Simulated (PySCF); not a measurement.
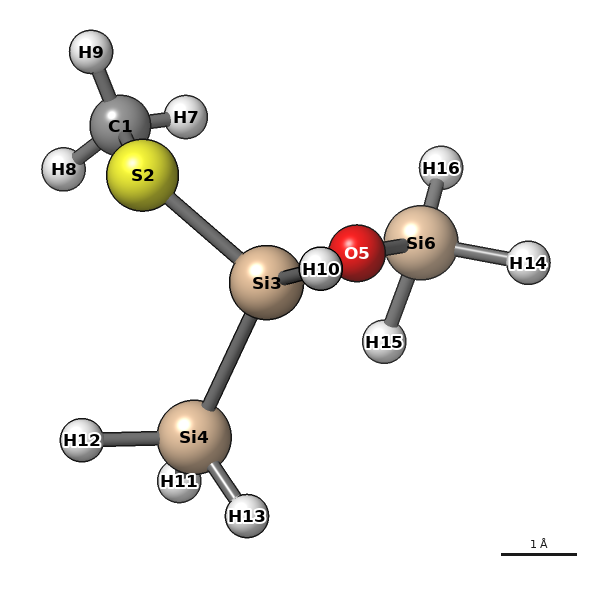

Orthographic view with a scale bar. Geometry: a frame of a GFN2-xTB molecular-dynamics simulation, not a minimum.

Give an XYZ file in the frame of the picture: x to the right, y up, z towards the viewer, origin at the mean of the atomic positions.

```xyz
16
CH10OSSi3
C   -1.77   1.95  -0.34
S   -1.47   1.29   1.28
Si   0.20  -0.16   1.52
Si  -0.77  -2.24   0.39
O    1.42   0.24   0.50
Si   2.28   0.38  -1.00
H   -0.89   2.07  -0.81
H   -2.53   1.37  -0.99
H   -2.16   2.95   0.00
H    0.93   0.03   2.84
H   -0.97  -2.83  -0.87
H   -2.28  -2.28   0.74
H   -0.06  -3.30   0.93
H    3.73   0.11  -0.63
H    1.79  -0.95  -1.66
H    2.55   1.39  -1.89
```

Run time: the PBE0/pcSseg-1 NMR shielding run behind this (16 atoms in its input) took 58 s (wall time) on one thread (processor not recorded).
